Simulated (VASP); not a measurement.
# Band structure of 2H-MoSe₂ monolayer, by element

2H-MoSe₂ monolayer; a = 3.279 Å in the plane. Computed with PBE in VASP (a plane-wave cutoff of 350 eV and 12 × 12 × 1 k-points). The size of the dots shows how much of each state lies on each element, as shares of the weight projected on atoms.

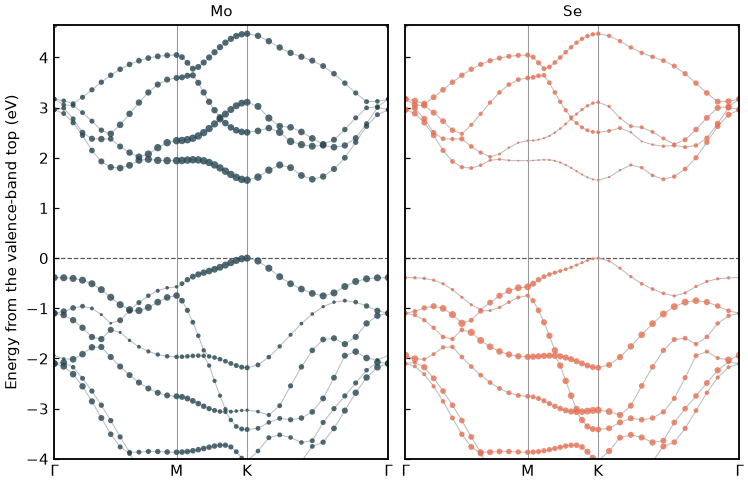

At the valence-band top, at K, 86 % of the weight lies on Mo and 14 % on Se. At the conduction-band bottom, at K, 92 % of the weight lies on Mo and 8 % on Se. Both band edges lie at K on this path. The smallest gap on the path, 1.56 eV, is a vertical one to within 0.01 eV. PBE as a rule gives too small a gap, so the measured one is probably larger. Spin–orbit coupling isn't included.

Measured cost: 8.4 s on 4 MPI ranks of Intel Xeon 6975P-C (Granite Rapids), shared host (VASP, SCF and bands, PBE+D3(BJ), MoSe2, 3 atoms, k-mesh 12×12×1, cutoff 350 eV).
